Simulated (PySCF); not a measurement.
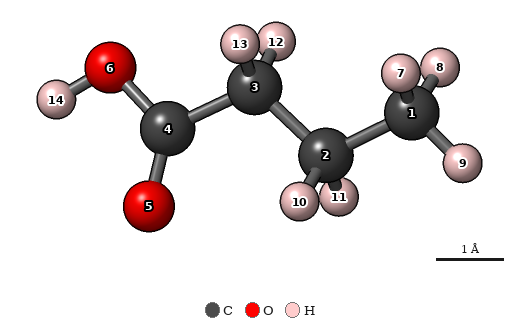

The structure as given in the input (ball-and-stick view, seen at a tilt; atoms are numbered from 1 in the order of the input). Bond lengths as drawn: C–C 1.50 to 1.52 Å, C–H 1.10 to 1.11 Å, C–O 1.20 to 1.34 Å and H–O 0.97 Å.

# Run report: C₄H₈O₂, NMR shielding calculation

The run: NMR shielding calculation of C₄H₈O₂, SMILES CCCC(=O)O. Method and program: GIAO WP04/pcSseg-1 NMR shielding, non-relativistic, IEF-PCM chloroform (PySCF 2.14.0).

The geometry comes from this level: PBE0-D3(BJ)/def2-SVP. Figures and captions count atoms from 1; the log counts them from 0 in places.

## Input
```
{"job": {"xc": "WP04", "basis": "pcSseg-1", "solvent": "chloroform", "kind": "nmr", "pop": false}, "charge": 0, "multiplicity": 1}
C     -2.060059    -0.098226     0.138530
C     -0.764126     0.369927    -0.502261
C      0.455386    -0.348911     0.046218
C      1.753680     0.148005    -0.527996
O      1.888530     1.125904    -1.215407
O      2.787774    -0.630208    -0.174383
H     -2.058132     0.079049     1.226274
H     -2.221874    -1.177154    -0.017516
H     -2.928413     0.430739    -0.281482
H     -0.631261     1.453881    -0.358001
H     -0.804572     0.224182    -1.594251
H      0.402462    -1.437679    -0.122362
H      0.525681    -0.234084     1.143181
H      3.577646    -0.227830    -0.567737
```

The first line tells a small driver script what to run in PySCF; the rest is the geometry in Å.

Run on 1 CPU thread, shared host.

Command:
```bash
OMP_NUM_THREADS=1 python <driver script> task.json out
```

## What the program printed
```
coarse grid: 11480 points
cycle   1  E = -314.2451846963  dE =  7.479e-01  |g| = 1.328e+00  |ddm| = 3.271e+00
cycle   2  E = -313.5909792281  dE =  6.542e-01  |g| = 2.249e+00  |ddm| = 2.297e+00
cycle   3  E = -314.5184590282  dE = -9.275e-01  |g| = 4.544e-01  |ddm| = 1.751e+00
cycle   4  E = -314.5561899248  dE = -3.773e-02  |g| = 1.335e-01  |ddm| = 3.335e-01
cycle   5  E = -314.5586387847  dE = -2.449e-03  |g| = 5.020e-02  |ddm| = 8.718e-02
cycle   6  E = -314.5591797834  dE = -5.410e-04  |g| = 7.855e-03  |ddm| = 3.798e-02
cycle   7  E = -314.5591914679  dE = -1.168e-05  |g| = 2.863e-03  |ddm| = 6.621e-03
cycle   8  E = -314.5591932283  dE = -1.760e-06  |g| = 4.011e-04  |ddm| = 2.441e-03
final grid: 110224 points
cycle   9  E = -314.6396394641  dE = -5.528e-05  |g| = 9.136e-03  |ddm| = 2.808e-02
cycle  10  E = -314.6396121497  dE =  2.731e-05  |g| = 1.485e-02  |ddm| = 1.538e-02
cycle  11  E = -314.6396566867  dE = -4.454e-05  |g| = 2.573e-03  |ddm| = 1.004e-02
cycle  12  E = -314.6396579219  dE = -1.235e-06  |g| = 3.819e-04  |ddm| = 1.666e-03
cycle  13  E = -314.6396579375  dE = -1.558e-08  |g| = 2.341e-04  |ddm| = 3.121e-04
cycle  14  E = -314.6396579472  dE = -9.689e-09  |g| = 3.148e-05  |ddm| = 1.373e-04
cycle  15  E = -314.6396579474  dE = -2.040e-10  |g| = 8.498e-06  |ddm| = 2.913e-05
```

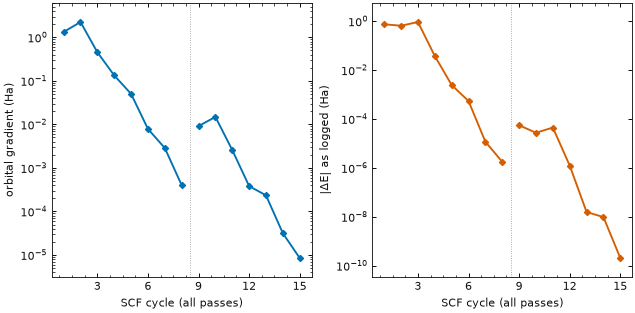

Convergence of the self-consistent field: orbital gradient and size of the energy change against the SCF cycle. The dotted line marks the change from a coarse to the final integration grid. The first 8 cycles use a coarse grid, the final grid takes over at cycle 9, and the field converges after 15 cycles in all.

```
converged SCF energy = -314.6396579474

GIAO shielding tensors (ppm)
atom      isotropic    diamagn.    paramagn.     s11        s22        s33       span
  0 C      156.315     246.419     -90.104    147.037    149.642    172.266     25.229
  1 C      150.192     248.701     -98.509    140.683    150.755    159.138     18.455
  2 C      135.750     252.435    -116.685    115.391    125.823    166.036     50.644
  3 C       -9.458     252.034    -261.492   -111.684     22.445     60.866    172.550
  4 O      -85.481     405.477    -490.958   -334.317   -199.289    277.165    611.482
  5 O      111.954     392.724    -280.770    -53.991    143.464    246.389    300.380
  6 H       30.682      30.111       0.572     26.974     28.824     36.249      9.276
  7 H       30.665      29.653       1.012     26.834     28.900     36.260      9.426
  8 H       30.359      27.658       2.701     26.213     27.926     36.938     10.724
  9 H       30.001      32.332      -2.330     25.339     29.927     34.738      9.399
 10 H       30.215      31.645      -1.430     25.888     29.844     34.914      9.026
 11 H       29.272      31.766      -2.494     25.105     29.681     33.030      7.925
 12 H       29.288      32.081      -2.793     25.416     29.548     32.900      7.485
 13 H       25.049      27.969      -2.919     20.239     21.761     33.148     12.909
```

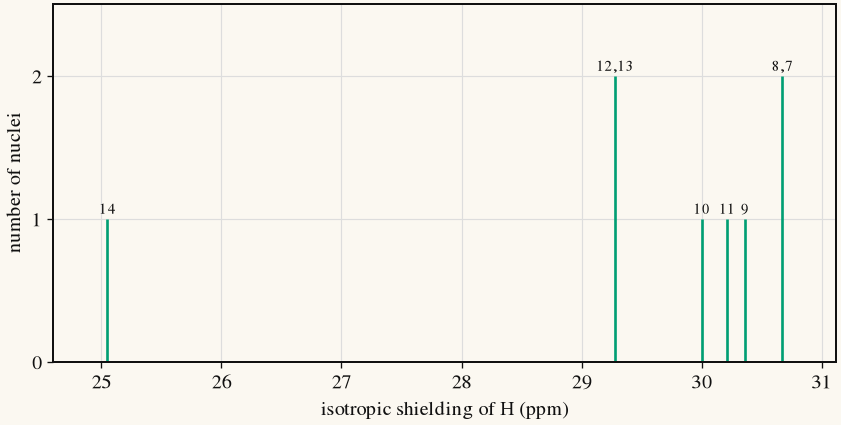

Isotropic shieldings of the hydrogen nuclei in this fixed geometry, labelled by atom number; shielding grows to the right, so chemical shift grows to the left. The least shielded is H14 (25.0 ppm), the most shielded H7 (30.7 ppm).

## Summary

| quantity | value |
| --- | --- |
| outcome | converged |
| total energy | −314.639658 hartree |
| HOMO | −9.31 eV |
| LUMO | −2.11 eV |
| dipole moment | 1.96 D |
| isotropic shielding, C | −9.5 to 156.3 ppm |
| isotropic shielding, O | −85.5 to 112.0 ppm |
| isotropic shielding, H | 25.0 to 30.7 ppm |
| wall time | 11 s |
| peak memory | 0.85 GiB |

Hardware used: one thread of Arm Neoverse V2. The machine was shared with other jobs.
